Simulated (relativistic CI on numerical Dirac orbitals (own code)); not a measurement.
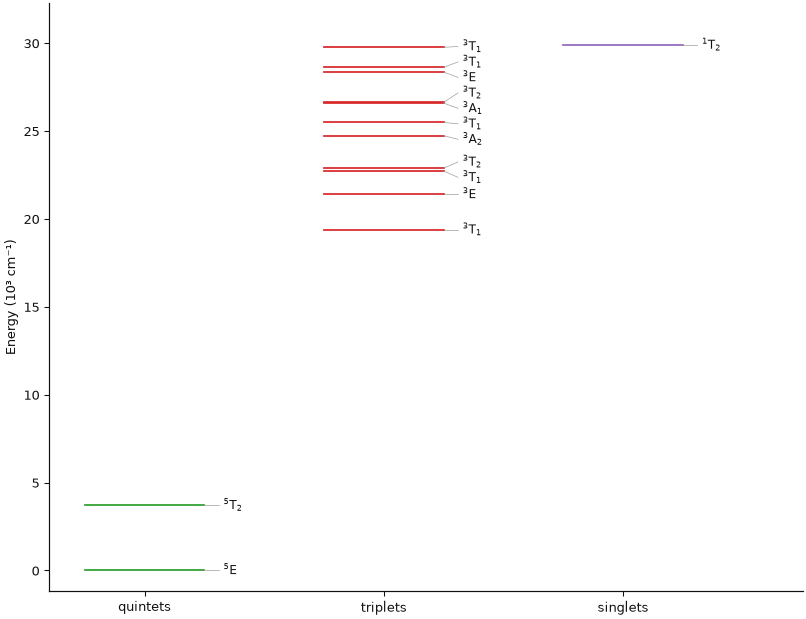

Terms of d⁶ with B = 1,140 and C = 4,080 cm⁻¹ in a field of Td symmetry with 10Dq = −3,700 cm⁻¹. Parametric ligand-field model of a d shell (Racah B and C, crystal field, no spin-orbit coupling), computed by exact diagonalisation.

### Give the ground term and the d–d bands.

The ground term is ⁵E, high spin, with 3.0 electrons in the e pair. Lowest spin-allowed bands: ⁵T₂ at 3,700 cm⁻¹. Lowest spin-forbidden terms: ³T₁ at 19,400 cm⁻¹ and ³E at 21,400 cm⁻¹.
